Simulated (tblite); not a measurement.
Frequency calculation of C$_{4}$H$_{9}$Ge

- system: C$_{4}$H$_{9}$Ge, multiplicity 2
- method: GFN2-xTB harmonic vibrations, gas phase (tblite 0.8.0)

It belongs to a series of runs on one base structure; here: H removed from Ge.

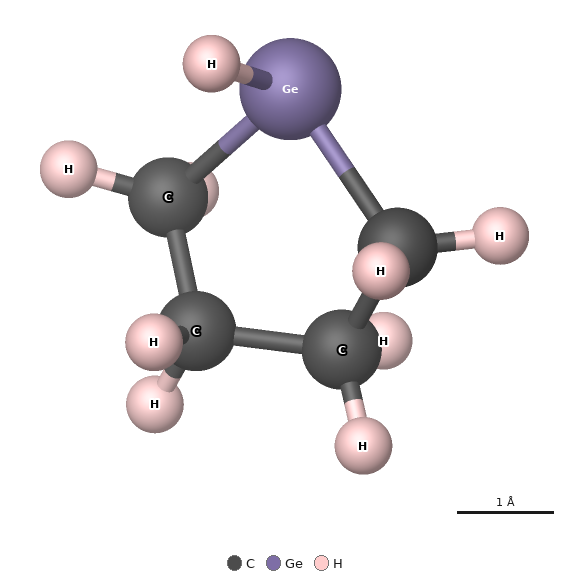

**Figure 1.** The input geometry (ball-and-stick view, seen at a tilt). Sticks mark near contacts. Bond lengths as drawn: C–C 1.52 to 1.53 Å, C–Ge 2.03 to 2.04 Å, C–H 1.09 Å and Ge–H 1.59 Å.

## Input
```
{"job": {"kind": "ir", "xc": "GFN2-xTB", "basis": "xTB"}, "charge": 0, "multiplicity": 2}
C     -0.337869    -0.999609    -0.303044
C     -1.111115     0.145718     0.356657
C     -0.394920     1.458898     0.093363
Ge     1.576890     0.936698     0.190534
C      1.076268    -1.032618     0.247198
H     -0.849197    -1.949952    -0.124303
H     -0.308857    -0.828117    -1.382144
H     -1.161535    -0.038274     1.432796
H     -2.135080     0.178069    -0.025677
H     -0.587702     1.819929    -0.916522
H     -0.694301     2.231397     0.797472
H      2.095080     1.135249    -1.297063
H      1.746448    -1.639152    -0.357532
H      1.085212    -1.418707     1.266099
```

The first line tells a small driver script what to run in tblite; the rest is the geometry in Å.

Machine: 1 CPU thread, shared host.

Launch command:
```bash
OMP_NUM_THREADS=1 python <driver script> task.json out
```

## The program's output
```
mode    cm-1     km/mol
  1     117.4      0.23
  2     255.6      1.81
  3     314.2     11.43
  4     430.4      8.93
  5     493.1     33.88
  6     521.0      0.96
  7     553.9     11.04
  8     562.0     81.87
  9     716.7     76.09
 10     756.3     65.99
 11     876.8      3.51
 12     908.7      6.67
 13     921.6     17.32
 14    1016.6      2.60
 15    1024.2      4.55
 16    1072.6      5.23
 17    1107.6      1.48
 18    1133.2     13.46
 19    1192.3     14.23
 20    1229.4     11.93
 21    1234.9      7.50
 22    1322.2      0.17
 23    1335.5      1.25
 24    1444.1     10.94
 25    1448.8      0.04
 26    1480.5     40.88
 27    1488.2      1.85
 28    1510.6    741.65
 29    2936.1     42.42
 30    2942.4     41.91
 31    2960.7     22.01
 32    2964.4     22.70
 33    2970.5     20.52
 34    2977.8    127.18
 35    2997.2     16.50
 36    3003.5     62.50
```

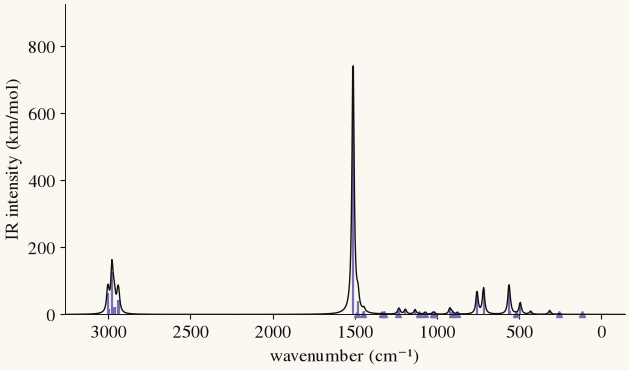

**Figure 2.** Harmonic infrared spectrum, unscaled: sticks (degenerate modes added up, dark ones marked on the axis) with a Lorentzian envelope of 16 cm⁻¹ full width, scaled to the tallest stick. 36 modes from 117 to 3004 cm⁻¹, none imaginary. The strongest line is at 1511 cm⁻¹ (742 km/mol).

## Summary

| quantity | value |
| --- | --- |
| outcome | converged |
| total energy | −408.9251 eV |
| zero-point energy | 71.7950 kcal/mol |
| peak memory | 0.18 GiB |

Cost: the GFN2-xTB harmonic vibrations run behind this (14 atoms in its input) needed 0.32 s on one thread of Arm Neoverse V1. The machine was shared, so the time is rough.
